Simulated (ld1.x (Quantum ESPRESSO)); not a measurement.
# Selenium: generating and testing an RRKJ potential

Aim: build the potential from the settings below, then test how well it stands in for the atom: other configurations, scattering, ghost states and the plane-wave cutoff that it needs.

The numbers are computed with ld1.x (Quantum ESPRESSO) 7.5 (PBE, scalar-relativistic, spin-unpolarised reference atom).

## (1) The design

Typed settings, in words:

| Quantity | Value |
| --- | --- |
| element | selenium (Se, Z = 34) |
| type | norm-conserving RRKJ (Kleinman–Bylander form) |
| frozen core | [Ar] |
| valence charge | 16 |
| reference configuration | 3d10 4s2 4p3 (charge +1) |
| partial waves | 4s (bound): rc 1.30 bohr; 3d (bound): rc 1.05 bohr; 4p (bound): rc 1.95 bohr |
| local potential | the p channel |
| core correction | not asked for |

## (2) The generation run

File Se.in:

```
 &input
   title='Se', zed=34., rel=1, dft='PBE', iswitch=3,
   config='[Ar] 3d10 4s2 4p3',
   nld=3, rlderiv=2.15, eminld=-7.0, emaxld=5.0, deld=0.02
 /
 &inputp
   pseudotype=2, tm=.false., rho0=0.001, lloc=1,
   nlcc=.false.,
   file_pseudopw='Se.UPF', file_wfcaegen='ae.wfc', file_wfcncgen='nc.wfc', file_beta='beta', file_chi='chi'
 /
3
4S  1  0   2.00   0.00  1.30  1.30  0.0
3D  3  2  10.00   0.00  1.05  1.05  0.0
4P  2  1   3.00   0.00  1.95  1.95  0.0
 &test
   configts(1)='3d10 4s2 4p3'
 /
```

The run is started by

```bash
ld1.x < Se.in > Se.out
```

Output in Se.out (without the banner and most projector matrices):

```text
     Program LD1 v.7.5
     --------------------------- All-electron run ----------------------------

     Se
     scalar relativistic calculation

     atomic number is 34.00
     dft =PBE   lsd =0 sic =0 latt =0  beta=0.20 tr2=1.0E-14
     Exchange-correlation= PBE
                           (   1   4   3   4   0   0   0)
     mesh =1211 r(mesh) =  99.34906 a.u. xmin = -7.00 dx = 0.01250
     1 Ry =  13.60569312 eV, c = 137.03599908

     n l     nl                  e(Ry)          e(Ha)          e(eV)
     1 0     1S 1( 2.00)      -919.8926      -459.9463    -12515.7760
     2 0     2S 1( 2.00)      -118.9025       -59.4513     -1617.7511
     2 1     2P 1( 6.00)      -104.6751       -52.3375     -1424.1767
     3 0     3S 1( 2.00)       -16.4649        -8.2324      -224.0162
     3 1     3P 1( 6.00)       -12.0157        -6.0078      -163.4816
     3 2     3D 1(10.00)        -4.6752        -2.3376       -63.6095
     4 0     4S 1( 2.00)        -1.9741        -0.9870       -26.8586
     4 1     4P 1( 3.00)        -1.1324        -0.5662       -15.4065

     final scf error:  6.1E-15 reached in  42 iterations

     Etot =   -4859.133820 Ry,   -2429.566910 Ha,  -66111.883602 eV

     Ekin =    4958.464064 Ry,    2479.232032 Ha,   67463.340421 eV
     Encl =  -11689.664758 Ry,   -5844.832379 Ha, -159045.991409 eV
     Eh   =    2047.085726 Ry,    1023.542863 Ha,   27852.020187 eV
     Exc  =    -175.018853 Ry,     -87.509426 Ha,   -2381.252802 eV

     normalization and overlap integrals

     s(1S/1S) =  1.000000  <r> =   0.0441  <r2> =    0.0026  r(max) =   0.0287
     s(2S/2S) =  1.000000  <r> =   0.1959  <r2> =    0.0453  r(max) =   0.1651
     s(2P/2P) =  1.000000  <r> =   0.1711  <r2> =    0.0359  r(max) =   0.1318
     s(3S/3S) =  1.000000  <r> =   0.5740  <r2> =    0.3793  r(max) =   0.5021
     s(3P/3P) =  1.000000  <r> =   0.5895  <r2> =    0.4077  r(max) =   0.5021
     s(3D/3D) =  1.000000  <r> =   0.6299  <r2> =    0.4961  r(max) =   0.4544
     s(4S/4S) =  1.000000  <r> =   1.7448  <r2> =    3.4774  r(max) =   1.4898
     s(4P/4P) =  1.000000  <r> =   2.1203  <r2> =    5.2098  r(max) =   1.7527

     ------------------------ End of All-electron run ------------------------

     --------------------- Generating NC pseudopotential ---------------------

      Generating local pot.: lloc=1, matching radius rcloc =   1.9500

      Wfc   4S  rcut= 1.315  Estimated cut-off energy=       24.31 Ry
      Using 4 Bessel functions for this wfc, rho(0) = 0.001
      This function has    0 nodes for 0 < r <    1.315

      Wfc   3D  rcut= 1.050  Estimated cut-off energy=      215.13 Ry
      This function has    0 nodes for 0 < r <    1.050

     ------------------- End of pseudopotential generation -------------------

     [... the all-electron block is printed once more ...]


     Computing logarithmic derivative in   2.15418

       Warning: n=3, l=2 expected 0 nodes, found 1
       Setting wfc to zero for this iteration
       (This warning will only be printed once per wavefunction)

     Computing logarithmic derivative in   2.15418
     Computing the partial wave expansion
     R is outside the sphere for l=    0 j= 0.00
       no projector for channel:   1
     R is outside the sphere for l=    2 j= 0.00

     ---------------------- Testing the pseudopotential ----------------------

     Se
     scalar relativistic calculation

     atomic number is 34.00   valence charge is 16.00
     dft =PBE   lsd =0 sic =0 latt =0  beta=0.20 tr2=1.0E-14
     mesh =1211 r(mesh) =  99.34906 xmin = -7.00 dx = 0.01250

     n l     nl             e AE (Ry)        e PS (Ry)    De AE-PS (Ry)
     3 2     3D   1(10.00)       -4.67522       -4.67522       -0.00000
     1 0     4S   1( 2.00)       -1.97407       -1.97407        0.00000
     2 1     4P   1( 3.00)       -1.13236       -1.13236        0.00000

     eps = 9.1E-16  iter = 31

     Etot =   -4859.133820 Ry,   -2429.566910 Ha,  -66111.883602 eV
     Etotps =  -249.856035 Ry,    -124.928018 Ha,   -3399.464538 eV

     Ekin =     273.942610 Ry,     136.971305 Ha,    3727.179081 eV
     Encl =    -409.504625 Ry,    -204.752313 Ha,   -5571.594262 eV
     Ehrt =     203.726617 Ry,     101.863309 Ha,    2771.841837 eV
     Ecxc =     -26.793690 Ry,     -13.396845 Ha,    -364.546719 eV
     Epseu=    -291.226947 Ry,    -145.613474 Ha,   -3962.344475 eV

     ---------------------- End of pseudopotential test ----------------------
```

It took 2.7 s on 1 thread of AMD EPYC 9R45, shared host. (Generation and the later configuration tests together.)

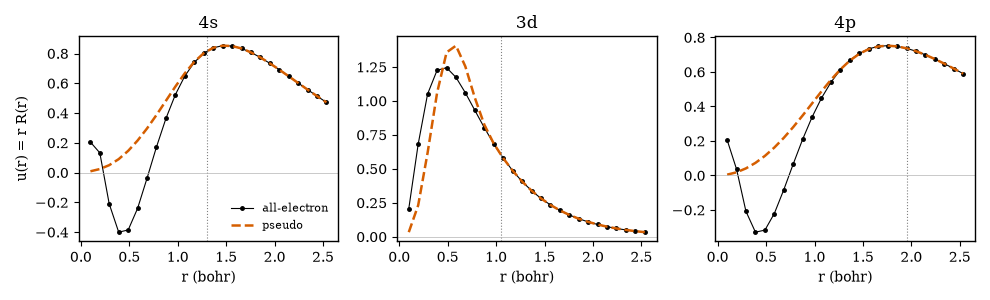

All-electron and pseudo partial waves (4s, 3d, 4p), with the matching radii dotted. The curves join 26 sampled radii, too few to resolve the innermost nodes.

## (3) Testing the new file in other configurations

File Se.test.in:

```
 &input
   title='Se', zed=34., rel=1, dft='PBE', iswitch=2,
   config='[Ar] 3d10 4s2 4p3'
 /
 &test
   file_pseudo='Se.UPF', nconf=8,
   configts(1)='3d10 4s2 4p3',
   configts(2)='3d10 4s2 4p4',
   configts(3)='3d10 4s2 4p2',
   configts(4)='3d10 4s2 4p1',
   configts(5)='3d10 4s1 4p4',
   configts(6)='3d10 4s2 4p0',
   configts(7)='3d9 4s2 4p5',
   configts(8)='3d10 4s1 4p5'
 /
```

The run is started by

```bash
ld1.x < Se.test.in > Se.test.out
```

Se.test.out, the pseudopotential blocks, each with the warnings that came before it:

```text
     Warning: n=3, l=2 expected 0 nodes, found 1
     ---------------------- Testing the pseudopotential ----------------------

     Se
     scalar relativistic calculation

     atomic number is 34.00   valence charge is 16.00
     dft =PBE   lsd =0 sic =0 latt =0  beta=0.20 tr2=1.0E-14
     mesh =1211 r(mesh) =  99.34906 xmin = -7.00 dx = 0.01250

     n l     nl             e AE (Ry)        e PS (Ry)    De AE-PS (Ry)
     3 2     3D   1(10.00)       -4.67522       -4.67522       -0.00000
     1 0     4S   1( 2.00)       -1.97407       -1.97407        0.00000
     2 1     4P   1( 3.00)       -1.13236       -1.13236        0.00000

     eps = 4.6E-15  iter = 30

     Etot =   -4859.133820 Ry,   -2429.566910 Ha,  -66111.883602 eV
     Etotps =  -249.856035 Ry,    -124.928018 Ha,   -3399.464541 eV

     Ekin =     273.942609 Ry,     136.971305 Ha,    3727.179075 eV
     Encl =    -409.504625 Ry,    -204.752313 Ha,   -5571.594263 eV
     Ehrt =     203.726617 Ry,     101.863309 Ha,    2771.841838 eV
     Ecxc =     -26.793690 Ry,     -13.396845 Ha,    -364.546719 eV
     Epseu=    -291.226947 Ry,    -145.613474 Ha,   -3962.344472 eV

     ---------------------- End of pseudopotential test ----------------------

     ---------------------- Testing the pseudopotential ----------------------

     Se
     [...]
     n l     nl             e AE (Ry)        e PS (Ry)    De AE-PS (Ry)
     3 2     3D   1(10.00)       -3.90463       -3.90889        0.00426
     1 0     4S   1( 2.00)       -1.27058       -1.27089        0.00031
     2 1     4P   1( 4.00)       -0.47858       -0.47875        0.00017

     eps = 9.5E-15  iter = 38

     Etot =   -4859.930912 Ry,   -2429.965456 Ha,  -66122.728588 eV
     Etotps =  -250.653348 Ry,    -125.326674 Ha,   -3410.312539 eV
     dEtot_ae =      -0.797092 Ry
     dEtot_ps =      -0.797313 Ry,   Delta E=       0.000221 Ry

     [...]
     ---------------------- End of pseudopotential test ----------------------

     ---------------------- Testing the pseudopotential ----------------------

     Se
     [...]
     n l     nl             e AE (Ry)        e PS (Ry)    De AE-PS (Ry)
     3 2     3D   1(10.00)       -5.57233       -5.56612       -0.00621  !
     1 0     4S   1( 2.00)       -2.76610       -2.76558       -0.00051
     2 1     4P   1( 2.00)       -1.87154       -1.87135       -0.00019

     eps = 5.1E-15  iter = 22

     Etot =   -4857.638255 Ry,   -2428.819128 Ha,  -66091.535400 eV
     Etotps =  -248.360342 Ry,    -124.180171 Ha,   -3379.114602 eV
     dEtot_ae =       1.495565 Ry
     dEtot_ps =       1.495693 Ry,   Delta E=      -0.000128 Ry

     [...]
     ---------------------- End of pseudopotential test ----------------------

     ---------------------- Testing the pseudopotential ----------------------

     Se
     [...]
     n l     nl             e AE (Ry)        e PS (Ry)    De AE-PS (Ry)
     3 2     3D   1(10.00)       -6.57383       -6.56055       -0.01328  !
     1 0     4S   1( 2.00)       -3.62504       -3.62378       -0.00126
     2 1     4P   1( 1.00)       -2.67637       -2.67615       -0.00022

     eps = 9.3E-15  iter = 36

     Etot =   -4855.369484 Ry,   -2427.684742 Ha,  -66060.667193 eV
     Etotps =  -246.091453 Ry,    -123.045727 Ha,   -3348.244791 eV
     dEtot_ae =       3.764337 Ry
     dEtot_ps =       3.764582 Ry,   Delta E=      -0.000246 Ry

     [...]
     ---------------------- End of pseudopotential test ----------------------

     ---------------------- Testing the pseudopotential ----------------------

     Se
     [...]
     n l     nl             e AE (Ry)        e PS (Ry)    De AE-PS (Ry)
     3 2     3D   1(10.00)       -4.79328       -4.79465        0.00137
     1 0     4S   1( 1.00)       -2.03685       -2.03628       -0.00056
     2 1     4P   1( 4.00)       -1.18268       -1.18239       -0.00030

     eps = 6.7E-15  iter = 43

     Etot =   -4858.285861 Ry,   -2429.142930 Ha,  -66100.346523 eV
     Etotps =  -249.008147 Ry,    -124.504073 Ha,   -3387.928428 eV
     dEtot_ae =       0.847960 Ry
     dEtot_ps =       0.847889 Ry,   Delta E=       0.000071 Ry

     [...]
     ---------------------- End of pseudopotential test ----------------------

     ---------------------- Testing the pseudopotential ----------------------

     Se
     [...]
     n l     nl             e AE (Ry)        e PS (Ry)    De AE-PS (Ry)
     3 2     3D   1(10.00)       -7.66598       -7.64647       -0.01951  !
     1 0     4S   1( 2.00)       -4.53649       -4.53367       -0.00282
     2 1     4P   1( 0.00)       -3.53323       -3.53298       -0.00024

     eps = 1.3E-15  iter = 31

     Etot =   -4852.269044 Ry,   -2426.134522 Ha,  -66018.483566 eV
     Etotps =  -242.990735 Ry,    -121.495368 Ha,   -3306.057375 eV
     dEtot_ae =       6.864776 Ry
     dEtot_ps =       6.865300 Ry,   Delta E=      -0.000524 Ry

     [...]
     ---------------------- End of pseudopotential test ----------------------

     ---------------------- Testing the pseudopotential ----------------------

     Se
     [...]
     n l     nl             e AE (Ry)        e PS (Ry)    De AE-PS (Ry)
     3 2     3D   1( 9.00)       -4.75108       -4.85285        0.10177  !
     1 0     4S   1( 2.00)       -1.43513       -1.43209       -0.00305
     2 1     4P   1( 5.00)       -0.57288       -0.56948       -0.00340

     eps = 9.5E-15  iter = 64

     Etot =   -4856.133039 Ry,   -2428.066519 Ha,  -66071.055886 eV
     Etotps =  -246.797734 Ry,    -123.398867 Ha,   -3357.854229 eV
     dEtot_ae =       3.000782 Ry
     dEtot_ps =       3.058302 Ry,   Delta E=      -0.057520 Ry

     [...]
     ---------------------- End of pseudopotential test ----------------------

     ---------------------- Testing the pseudopotential ----------------------

     Se
     [...]
     n l     nl             e AE (Ry)        e PS (Ry)    De AE-PS (Ry)
     3 2     3D   1(10.00)       -4.02159       -4.02769        0.00610  !
     1 0     4S   1( 1.00)       -1.33128       -1.33132        0.00005
     2 1     4P   1( 5.00)       -0.52385       -0.52389        0.00003

     eps = 7.7E-15  iter = 47

     Etot =   -4859.131139 Ry,   -2429.565570 Ha,  -66111.847122 eV
     Etotps =  -249.853436 Ry,    -124.926718 Ha,   -3399.429174 eV
     dEtot_ae =       0.002681 Ry
     dEtot_ps =       0.002599 Ry,   Delta E=       0.000082 Ry

     [...]
     ---------------------- End of pseudopotential test ----------------------
```

Excitation and ionisation energies from 3d10 4s2 4p3, with the error of the potential.

```tsv
valence configuration	charge	ΔE all-electron (eV)	error AE − PS (meV)
3d10 4s2 4p4	0	-10.845	+3.0
3d10 4s2 4p2	+2	20.348	-1.7
3d10 4s2 4p1	+3	51.216	-3.3
3d10 4s1 4p4	+1	11.537	+1.0
3d10 4s2 4p0	+4	93.400	-7.1
3d9 4s2 4p5	0	40.828	-783
3d10 4s1 4p5	0	0.036	+1.1
```

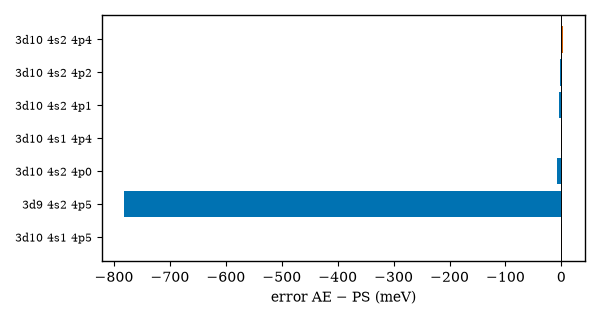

Error of the potential in each test configuration.

## (4) Scattering by logarithmic derivatives

Taken from the files of the generation run. The phase is arctan(r·u′/u) with u = r·R, unwrapped, with energies in Ry. A pole is an energy at which the radial function vanishes at the test radius. The pseudo phase is shifted by a multiple of π to meet the all-electron one at the reference energy. Levels narrower than the energy grid can be missing from the poles. The last column is the largest difference on the grid between −1 and +1 Ry.

| channel | radius (bohr) | reference (Ry) | poles AE | poles PS | window around the reference with phases within 0.05 rad (Ry) | largest difference near zero (rad) |
| --- | --- | --- | --- | --- | --- | --- |
| s | 2.15 | -1.97 | -0.50 | -0.49 | below 3.1 | 0.005 |
| p | 2.15 | -1.13 | 0.99 | 0.94 | below 3.5 | 0.005 |
| d | 2.15 | -4.68 | -4.65, 3.56 | -4.65 | below -1.0 | 0.692 |

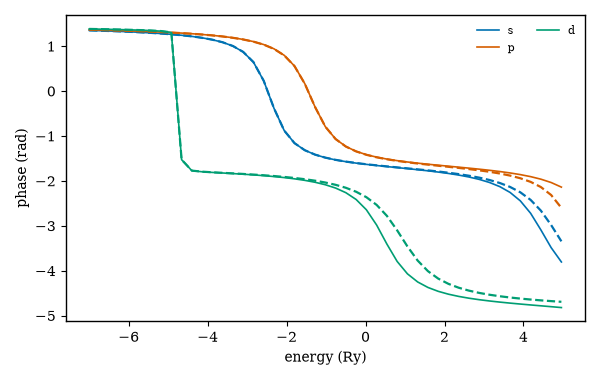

All-electron (solid) and pseudo (dashed) phases against energy.

## (5) Cutoff and ghost test in a Bessel basis

A separate test, outside the generator: the pseudo-atom's Hamiltonian at the reference potential is diagonalised in spherical Bessel functions j_l(qr) that vanish at 20 bohr, with q² up to the cutoff.

All-electron valence levels (Ry): 4s -1.9741, 3d -4.6752, 4p -1.1324. The lowest levels of each channel (Ry) by cutoff; the last column sums, over occupied levels, occupation times the distance from the level at 400 Ry. A positive value at high cutoff is not a bound level.

| cutoff (Ry) | s #1 | s #2 | d #1 | p #1 | f #1 | Σ f·Δε (mRy) |
| --- | --- | --- | --- | --- | --- | --- |
| 8 | -72.1866 | -1.7031 | -0.2767 | -1.1219 | -0.0502 | 44558.6 |
| 25 | -212.3075 | -1.9727 | -0.2883 | -1.1320 | -0.0502 | 43872.8 |
| 50 | -218.9526 | -1.9736 | -0.3775 | -1.1323 | -0.0502 | 42978.2 |
| 100 | -222.2944 | -1.9741 | -3.9775 | -1.1324 | -0.0502 | 6977.2 |
| 180 | -222.7009 | -1.9741 | -4.6735 | -1.1324 | -0.0502 | 17.2 |
| 230 | -222.7615 | -1.9741 | -4.6749 | -1.1324 | -0.0502 | 3.4 |
| 300 | -222.8013 | -1.9741 | -4.6751 | -1.1324 | -0.0502 | 0.8 |
| 400 | -222.8211 | -1.9741 | -4.6752 | -1.1324 | -0.0502 | 0.0 |

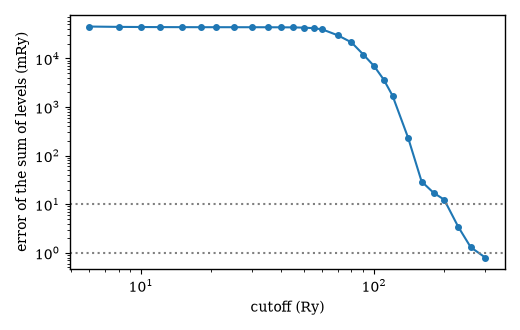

Occupation-weighted error of the valence levels against the cutoff; the dotted lines mark 10 and 1 mRy.

The sum stays within 10 mRy from 230 Ry and within 1 mRy from 300 Ry. The sum leaves out empty levels, which can need more. Ghost test: ghost state, bound below the all-electron valence or empty levels of the same l: s at -3031.6 eV.

## (6) What came out

| quantity | value |
| --- | --- |
| cutoffs for 10 and 1 mRy, occupied levels | 230 Ry and 300 Ry |
| bound ghosts | s at -3031.64 eV |
| largest test error (AE − PS) | -783 meV, for 3d9 4s2 4p5 |
| largest phase difference near zero energy, channels read | 0.692 rad |

In words: It has a bound ghost (s), a state that the atom doesn't have, and that rules the file out. By total energies transferability is poor: the largest error is 783 meV on 40.8 eV, for 3d9 4s2 4p5. It counts as very hard, with 230 Ry needed at the looser tolerance. The slowest occupied level is 3d: taken alone it needs 230 Ry to come within 1 mRy, against 40 Ry for 4s. Of the channels read, d scatters worst near zero energy, by up to 0.69 rad.
